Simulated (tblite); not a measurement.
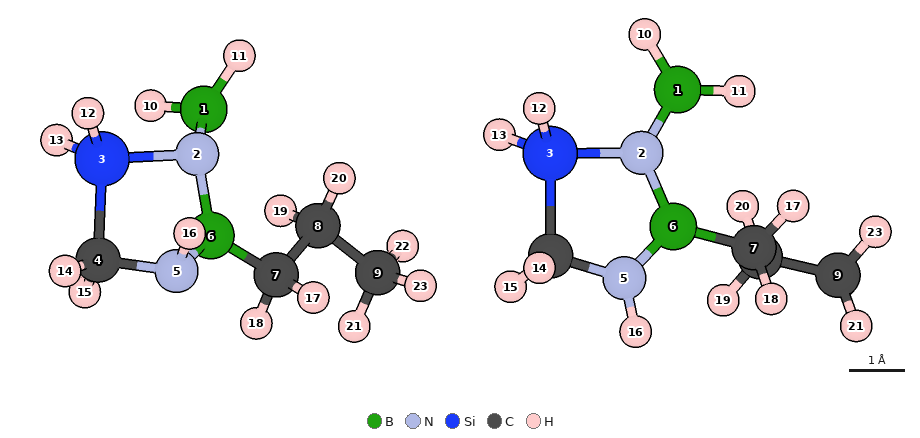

Two geometries of C4H14B2N2Si, drawn at one scale. One is the start of a relaxation, the other its converged end. Style: ball-and-stick. Shown at a tilt.

The calculation used GFN2-xTB geometry optimisation, gas phase in tblite. 

**Which one is relaxed?**

The right one is the relaxed one. H16 moves most after the best rigid fit: 2.26 Å. By element the largest moves are H 2.26 Å, N 0.75 Å, B 0.72 Å, C 0.69 Å, Si 0.27 Å. Near-neighbour distances that change, for instance: N5–B6 1.532 → 1.388 Å, B1–N2 1.506 → 1.405 Å, N2–B6 1.525 → 1.469 Å, N5–H16 1.062 → 1.008 Å. Among the angles between lasting bonds that change: B6–N5–H16 103.0° → 125.0°, C4–N5–B6 102.9° → 119.4°, B1–N2–Si3 107.1° → 123.4°. Among other motions, torsion angles change about Si3–C4 by about 25°. After 242 geometry steps the energy has fallen by 3.147 eV. Cost: 3.8 s on 1 thread of Arm Neoverse N1, with other jobs on the host.
